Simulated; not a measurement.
**CHClSi (SMILES C#[Si]Cl): density, localisation and related maps**

```yaml
atoms:
  - { symbol: C, position_ang: [-0.1315, -0.4524, -1.5348] }
  - { symbol: Cl, position_ang: [-0.6916, 1.8417, 0.9137] }
  - { symbol: Si, position_ang: [0.3762, 0.4611, -0.2156] }
  - { symbol: H, position_ang: [0.2751, -1.2019, -2.2306] }
```

Geometry: BLYP-D3(BJ)/def2-SVP.

Level of theory: isolated molecule in a Gaussian basis; Kohn-Sham density functional theory, functional PBE0.

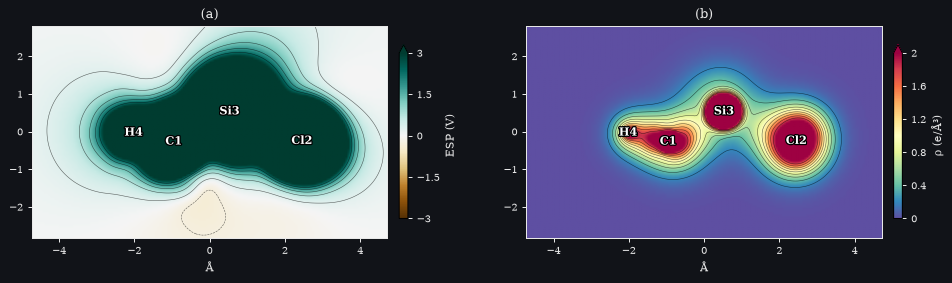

Figure 1. (a) electrostatic potential; (b) electron density on the molecular plane.

> Interpret the plot.

Atoms in the plane: C, Cl, Si and H.
C–Si (1.68 Å): the density is about 1.1 e/Å³ at the midpoint.
Si–Cl (2.08 Å): ρ at the midpoint is about 0.85 e/Å³.
C–H (1.10 Å): ρ at the midpoint is about 2 e/Å³.
In this plane, outside the dense part of the molecule, the potential is most negative (−0.4 V) near C1.

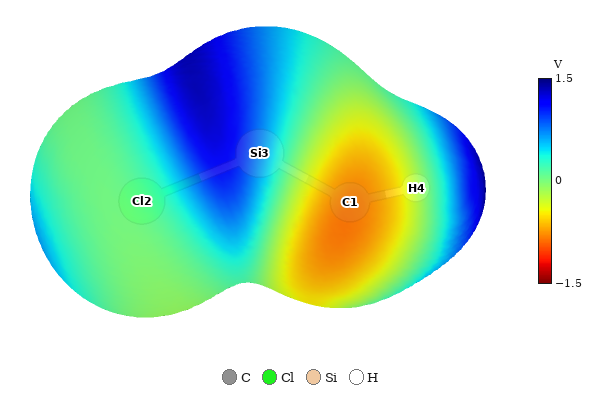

Figure 2. The electrostatic potential painted on the density surface at 0.002 e/bohr³, seen at a tilt; red is negative and blue positive.

> Which sites attract a positive test charge, and which a negative one?

A positive charge is drawn to the negative regions and a negative charge to the positive ones. The most negative region (about −0.8 V) lies over C1 and Si3, the most positive (about +1.4 V) over H4. Cl2 shows a σ-hole: about +0.7 V at the tip opposite its bond, against about 0.0 V on its flanks.

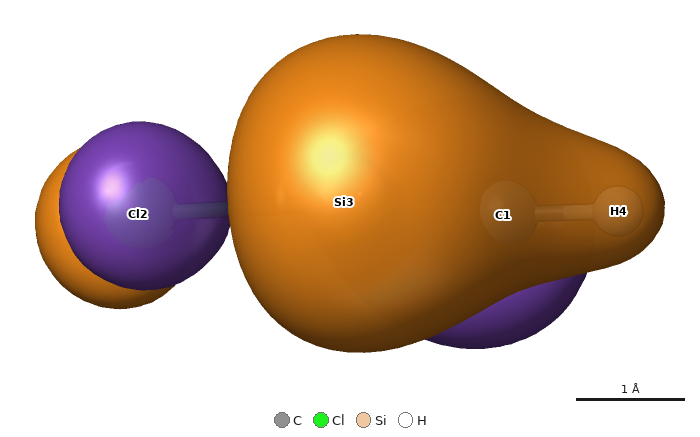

Figure 3. The HOMO−1 at ±0.1 Å⁻³ᐟ² (orange and purple are the two phases), seen from one side.

> Where does this orbital lie, and at what energy?

By Hirshfeld shares it lies mainly on Si3 (about 45 %), C1 (about 40 %) and Cl2 (about 10 %); it is symmetric in the molecular plane (an in-plane orbital: σ, lone-pair or in-plane π type). Its energy is −7.70 eV.

The run behind this (4 atoms in its input) needed 3.9 s of wall time on one thread of Arm Neoverse V1. Launch command: `dft run input.yaml --threads 1 --pin off --max-ram 2610MiB --events-out events.jsonl --progress --plain --runs-dir runs`. The host was shared with other jobs. The program was a development build.
